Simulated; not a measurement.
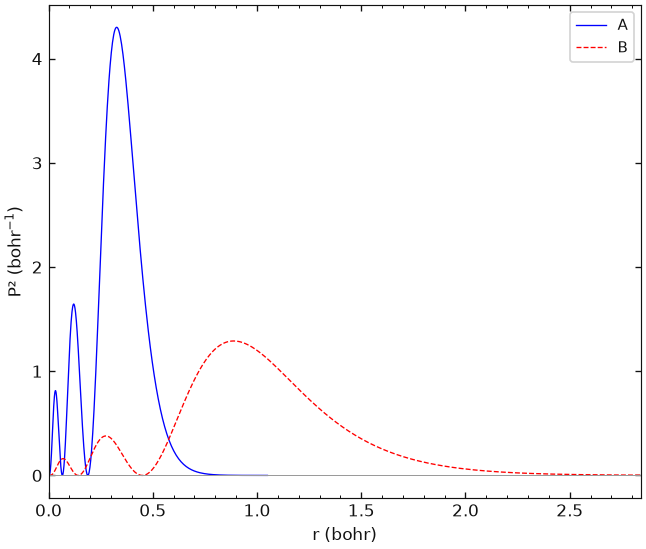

Two nuclei with the same 46 electrons, [Kr] 4d10, were computed: Ag⁺; U⁴⁶⁺. Level of theory: non-relativistic Kohn-Sham, exchange-only PBE, spin-polarised, spherical densities, point nucleus. Computed with the in-house radial solver.

The plot shows P² of the 4p up orbital in both runs.

> Which curve belongs to which run?

A is U⁴⁶⁺ (⟨r⟩ = 0.334 bohr, eigenvalue −2780 eV); B is Ag⁺ (⟨r⟩ = 1.01 bohr, eigenvalue −63.6 eV). The larger nuclear charge pulls the orbital in.

Of two timed runs behind this, the shorter took 0.19 s of wall time and the longer 0.22 s, on one thread (processor not recorded).
